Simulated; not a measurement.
## Single-point calculation, with input and output: HfHCl$_{3}$O (charge +1)

The run: single-point calculation of HfHCl$_{3}$O, charge +1, multiplicity 2. Method and program: HF/def2-SVP, UHF, core potentials def2-SVP.

The geometry was optimised with r2SCAN/def2-SVP.

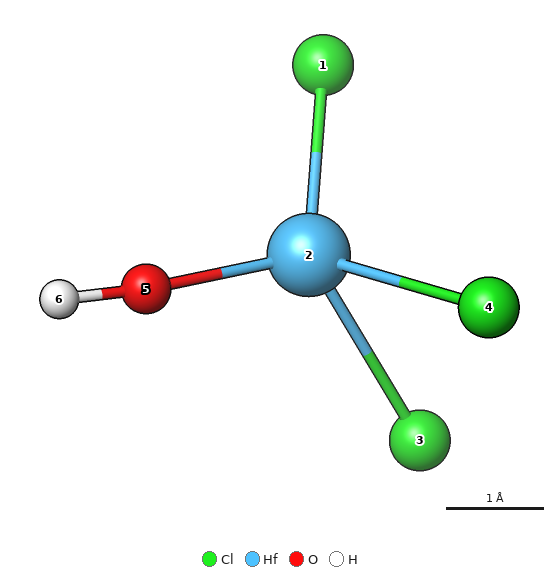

Figure 1. The structure (ball-and-stick view, seen at a tilt; atoms are numbered from 1 in the order of the input). Sticks mark near contacts. Bond lengths as drawn: Cl–Hf 2.30 to 2.44 Å, Hf–O 1.87 Å and H–O 0.97 Å.

### The input
```yaml
crystal:
  periodic: [false, false, false]
  atoms:
    - {symbol: Cl, position_ang: [0.969588, 0.046770, -2.414935]}
    - {symbol: Hf, position_ang: [0.077347, -0.140920, -0.298400]}
    - {symbol: Cl, position_ang: [-1.971159, -1.446040, -0.085050]}
    - {symbol: Cl, position_ang: [0.605143, -2.177000, 0.934544]}
    - {symbol: O, position_ang: [0.127397, 1.431895, 0.705879]}
    - {symbol: H, position_ang: [0.191686, 2.285306, 1.157952]}
basis:
  gaussian:
    orbitals: def2-SVP
total_charge: 1
magnetization:
  spin_polarized: true
  initial_magnetization: 1
hamiltonian:
  xc: hf
```

Machine: 1 thread of Intel Xeon (Granite Rapids), 64 GiB of memory available, shared host.

Run as:
```bash
dft run run.yaml --threads 1 --pin off --max-ram 3480MiB --events-out events.jsonl --progress --plain --runs-dir runs
```

### What the program printed
```
Functional definition: HF
  name "HF"
  exchange = exact_x
  correlation = 0
982 factors; integrals over basis functions are off by at most 8.1e-4 eV
mean field evaluation 1: about -40834.4403 eV, gradient 3.8e1 eV
mean field evaluation 2: about -40834.5597 eV, gradient 3.8e1 eV
mean field evaluation 4: about -40840.4975 eV, gradient 2.4e0 eV
mean field evaluation 8: about -40840.5796 eV, gradient 1.7e-1 eV
mean field evaluation 16: about -40835.1483 eV, gradient 1.9e1 eV
mean field evaluation 32: about -40837.0278 eV, gradient 1.6e1 eV
mean field evaluation 64: about -40839.4278 eV, gradient 1.6e0 eV
mean field evaluation 96: about -40838.3176 eV, gradient 2.3e0 eV
mean field -40840.58092831 eV, -1500.8636663754 hartree, gradient 2.1e-5 eV, S^2 0.785532; 0 other end points of the search recorded, 0 dependent functions left out
reference -40840.58092831 eV, -1500.8636663754 hartree; 36, 35 occupied and 69, 70 virtual orbitals, 982 factors
Total energy: -40840.58092831 eV, -1500.8636663754 hartree
```

### Summary

- outcome: converged
- total energy: −1500.863666 hartree
- basis functions: 105
- ⟨S²⟩: 0.786
- SCF solution under orbital rotations: stable
- wall time: 6.3 s
- peak memory: 0.33 GiB
